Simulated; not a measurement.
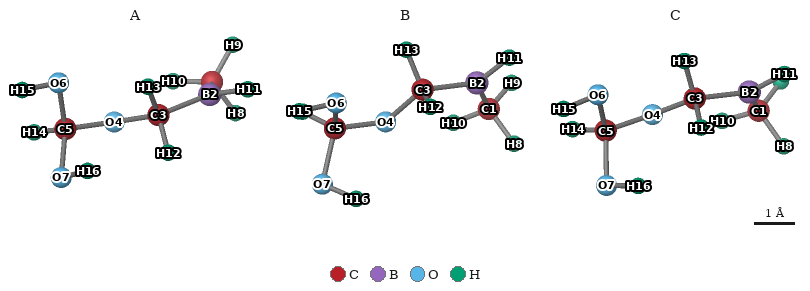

3 geometries from a converged minimum-energy path of C$_{3}$H$_{9}$BO$_{3}$, shuffled. The picture is a ball-and-stick view, seen at a tilt.

These are results of RKS PBE0/STO-3G, not measurements. Run with 7 movable images; climbing image; force threshold 0.03 eV/Å; iteration limit 41; starting path through a guess of the saddle point.

### Which of them lies highest in energy?

B. In order along the path, whose images run from 0 to 8: B (image 3, +14.2 kJ/mol), C (image 5, +6.8 kJ/mol), A (image 8, +2.1 kJ/mol). The motion is a rotation about the O4–C5 bond by about 120°. No bond forms or breaks between the ends. Bond angles that change up to the highest image, for instance: C3–O4–C5 108.5° → 112.4°, O4–C5–O6 106.8° → 110.0°.

Limits of the set-up: STO-3G is a minimal basis, so the numbers are rough.

The run took about 15 core-minutes on a shared host.
